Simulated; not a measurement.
# CH₅FOSi (SMILES FCO[SiH3]): what the fields show

```xyz
9

F    -1.4059    0.9158    1.0228
C    -0.5646    1.2238   -0.0247
O    -0.2571    0.0981   -0.7414
Si    0.5801   -1.1947   -0.1233
H    -1.0926    1.9216   -0.6785
H     0.3285    1.6853    0.4157
H     1.6810   -0.6906    0.7422
H     1.1198   -1.9178   -1.2963
H    -0.3006   -2.0878    0.6666
```

Geometry: PBE0-D4/def2-TZVP.

These are results of RKS PBE0-D4/def2-TZVPP, not measurements.

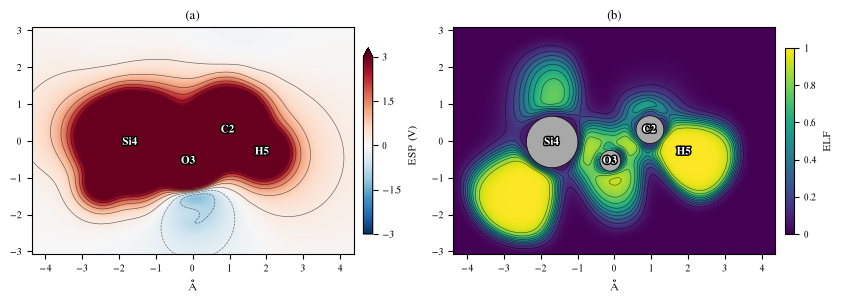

Figure 1. (a) electrostatic potential; (b) ELF on the plane of atoms O3, C2 and H5. Grey discs cover the atomic cores in the ELF map.

Interpret the plot.

Answer.
- The plane passes through C, O, Si and H nuclei.
- C–O (1.37 Å): the ELF peaks at about 0.90 between the atoms, as expected for a shared but strongly polarised pair.
- Si–O (1.66 Å): the ELF peaks at about 0.85 between the atoms: a polar covalent bond.
- C–H (1.09 Å): the ELF climbs to about 1 towards the hydrogen, as it does in any bond to H (a covalent bond by its length).
- The ELF also peaks beside O3, away from the bonds: lone-pair regions.
- In this plane, outside the dense part of the molecule, the potential is most negative (−1.2 V) near O3.

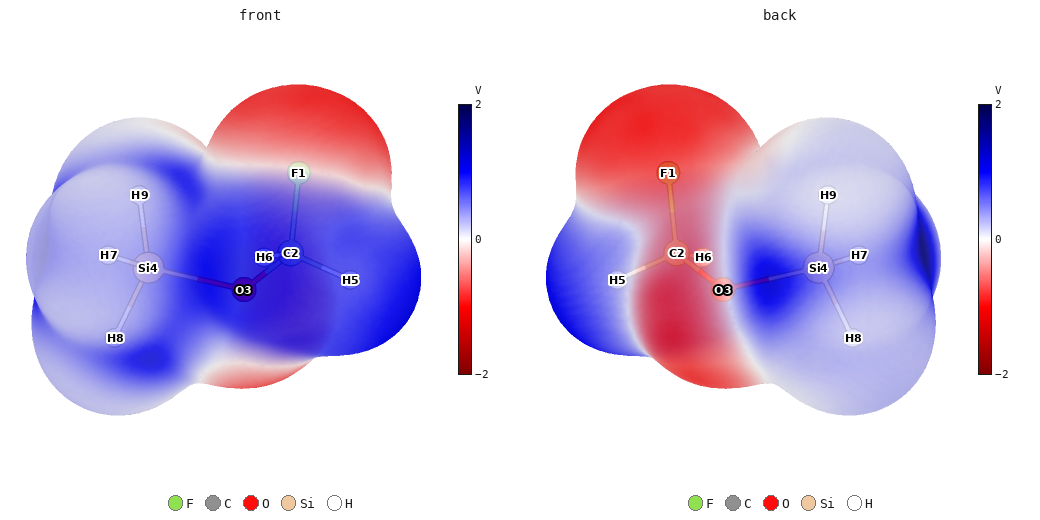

Figure 2. The molecular electrostatic potential painted on the density surface at 0.002 e/bohr³, seen from the front and from behind; red is negative and blue positive.

Describe the electrostatic potential map.

Answer. The most negative region (about −0.9 V) lies over F1 and O3, the most positive (about +1.5 V) over Si4.

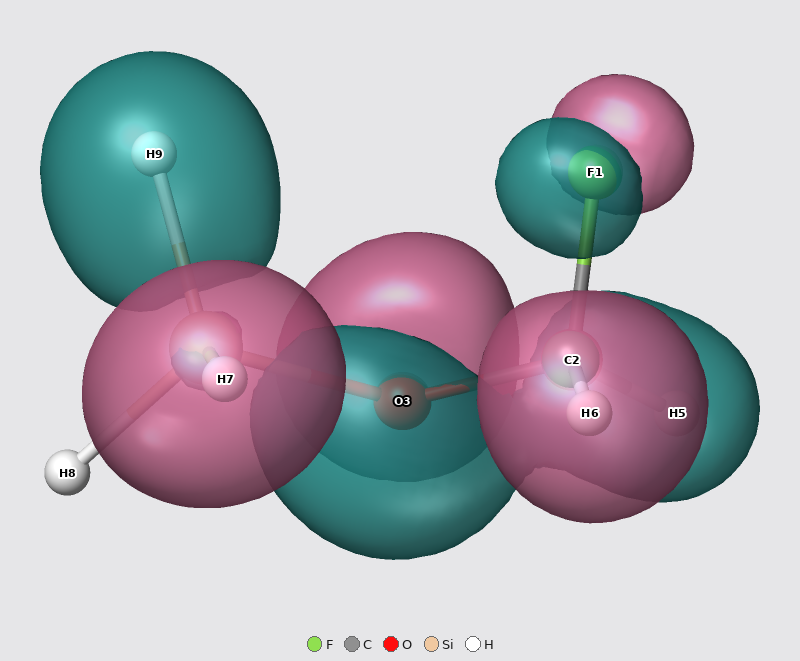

Figure 3. The HOMO at ±0.1 Å⁻³ᐟ² (teal and pink are the two phases), seen at a tilt.

Where does this orbital lie, and at what energy?

Answer. Its weight (Hirshfeld) is mainly on O3 (about 40 %), Si4 (about 15 %), C2 (about 10 %), H7 (about 10 %), H6 (about 10 %) and H9 (about 5 %). Its energy is −8.83 eV.

The PBE0-D4/def2-TZVPP single point behind this (9 atoms in its input) took 3.3 s of wall time on 2 threads of Arm Neoverse V1. The command was `dft run in.yaml --threads 2 --pin off --events-out ev --progress --plain --max-ram 4352MiB`. The host was shared, so the time is rough. The program was a development build.
